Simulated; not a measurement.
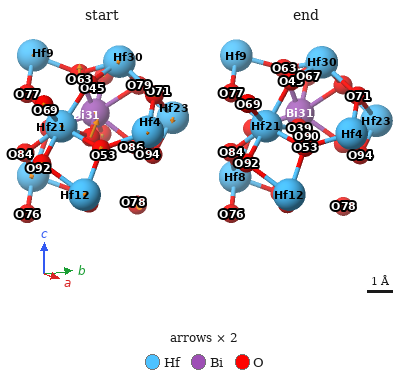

The structure of a defect cell of composition Hf30BiO64 before (left) and after (right) a relaxation, at one scale. The orange arrows give the displacements, magnified 2 times.

The picture is a ball-and-stick view of the atoms within 4.2 Å of the atom that moves most (axes of the cell of the calculation (origin shifted)), seen slightly off an axis.

The calculation used DFT, PBEsol, PAW, plane waves. Set-up: plane-wave cutoff 420 eV; k-point mesh 1 × 1 × 1; mesh shifted by (0.25, 0.25, 0.25); collinear spin; atoms relaxed in a fixed cell; force threshold 0.03 eV/Å; at most 80 steps.

### What changed between the two?

The atom that moves furthest is an O atom (0.44 Å along [1 1 3]). Largest moves by element: O 0.44 Å, Hf 0.14 Å, Bi 0.06 Å. The cell doesn't change. Near-neighbour distances that change, for instance: Hf–O 2.277 → 2.160 Å, Bi–O 2.126 → 2.241 Å, Hf–O 2.164 → 2.058 Å, Hf–Hf 3.369 → 3.467 Å. Bond angles that change, for instance: Hf–O–Bi 128.1° → 135.6°, Hf–O–Bi 105.4° → 100.4°, Hf–O–Hf 126.8° → 122.0°. Over 9 geometry steps the energy falls by 2.578 eV per cell of the calculation. The largest force component goes from 2.4 to 0.014 eV/Å. Cost: 19 s on 1 × NVIDIA GB200 with 8 threads of Arm Neoverse-V2, peak memory 2.2 GiB.
